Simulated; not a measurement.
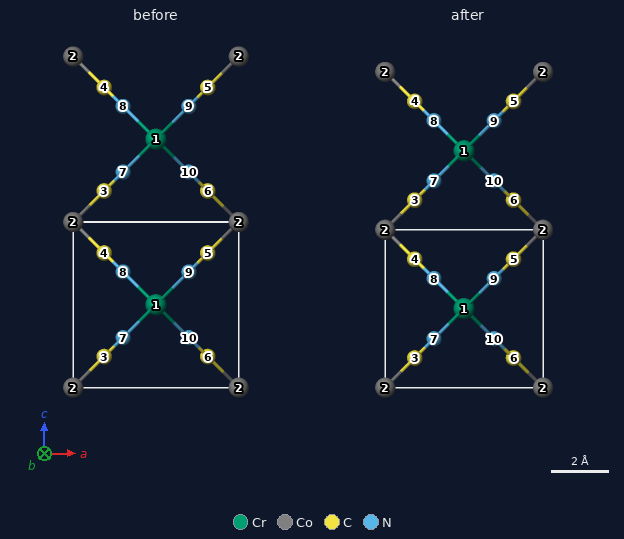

The structure of crystalline CrCoC4N4 (a generated structure, set up in P-43m) (coarse preliminary run) before (left) and after (right) a relaxation, at one scale.

A ball-and-stick model of the cell of the calculation, repeated 1 × 1 × 2 with one cell outlined, seen along the b axis.

These are results of an electronic-structure code, DFT PBE, scalar-relativistic, plane waves, PAW, not measurements.

Input file:
```yaml
crystal:
  lattice:
    - [5.90860265, 0.0, 0.0]
    - [0.0, 5.90860265, 0.0]
    - [0.0, 0.0, 5.90860265]
  atoms:
    - { symbol: Cr, position: [0.5, 0.5, 0.5], spin: -3.0 }
    - { symbol: Co, position: [0.0, 0.0, 0.0], spin: -3.0 }
    - { symbol: C, position: [0.18731679, 0.18731679, 0.18731679] }
    - { symbol: C, position: [0.18731679, 0.81268321, 0.81268321] }
    - { symbol: C, position: [0.81268321, 0.18731679, 0.81268321] }
    - { symbol: C, position: [0.81268321, 0.81268321, 0.18731679] }
    - { symbol: "N", position: [0.30164159, 0.30164159, 0.30164159] }
    - { symbol: "N", position: [0.30164159, 0.69835841, 0.69835841] }
    - { symbol: "N", position: [0.69835841, 0.30164159, 0.69835841] }
    - { symbol: "N", position: [0.69835841, 0.69835841, 0.30164159] }
basis:
  ecutwfc: 420
kpoints:
  mp_grid: { grid: [4, 4, 4] }
hamiltonian:
  xc: pbe
scf:
  occupations: { method: gaussian, width: 0.1 }
  lower_state_search: "off"
output:
  forces: true
  stress: true
  eigenvalues: true
  populations: true
magnetization:
  spin_polarized: true
relax:
  adjacent_minimum: "off"
  f_tol: 0.04
  max_steps: 70
  cell: { stress_tol: 0.4 }
```

Command:
```bash
dft run input.yaml --threads 1 --pin off --max-ram 2560MiB --backend cpu --events-out ev --progress --plain --runs-dir out
```

Q: Describe what moved and what it gained.

A: The largest moves relative to the cell, 0.076 Å, are those of N7, N8, N9 and N10. N7 goes along [1 1 1]. Largest moves by element: N 0.076 Å, C 0.003 Å. Co and Cr stay in place. The volume changes by −13.3 %, with a = b = c 5.909 → 5.634 Å (−4.6 %). Some distances before and after: Cr1–N10 2.030 → 1.860 Å, Co2–C3 1.917 → 1.825 Å, C3–N7 1.170 → 1.194 Å. The space group stays P-43m (No. 215). The energy falls by 85.1 meV per atom in 8 accepted moves (10 points after the start). The largest force component goes from 0.51 to 0.021 eV/Å. The pressure goes from −0.20 to −0.26 GPa. The line search rejected the trial step at point 4 of the run. At 1 point the geometry stayed and the basis and grid were re-selected for the new cell (energy shift of 2.8 meV per atom at most each time). The program noted that the starting moments weren't kept. The run may lie on a higher electronic state than the lowest, so the end point isn't shown to be the ground-state structure.

Timing: the PBE cell relaxation behind this (10 atoms in its input) took 3.3 min of wall time on one thread of Intel Xeon 6975P-C (Granite Rapids), with a peak memory of 0.75 GiB. The host was shared, so the time is rough. The program was a development build.
